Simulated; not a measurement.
```xyz
10

O    -1.0766   -0.9398   -0.9029
C    -0.3132   -0.9392    0.3092
Si    0.5513    0.7185    0.4467
O     1.4050    1.0049   -0.9116
F    -0.6328    1.7914    0.5901
H    -1.8145   -0.3340   -0.7903
H     0.4188   -1.7457    0.2126
H    -0.9345   -1.1826    1.1804
H     1.4634    0.9016    1.5942
H     1.0164    0.6737   -1.7254
```

Geometry: PBE0-D4/def2-TZVP.

Computed with RKS PBE0-D4/def2-TZVPP.

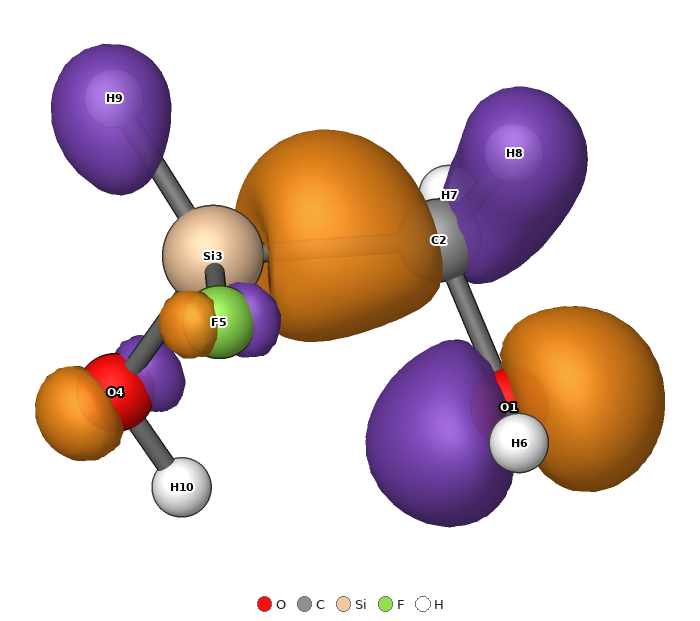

CH$_{5}$FO$_{2}$Si (SMILES OC[SiH](O)F). The HOMO at ±0.15 Å⁻³ᐟ² (orange and purple are the two phases), seen at a tilt.

### What is the character of this orbital?

Its weight (Hirshfeld) is mainly on O1 (about 45 %), C2 (about 20 %) and Si3 (about 15 %). Its energy is −7.76 eV.

Time and hardware: a run of the PBE0-D4/def2-TZVPP single point behind this (10 atoms in its input) took 2.7 s (wall time) on 4 threads of Arm Neoverse V1. The host was shared, and the program was a development build.
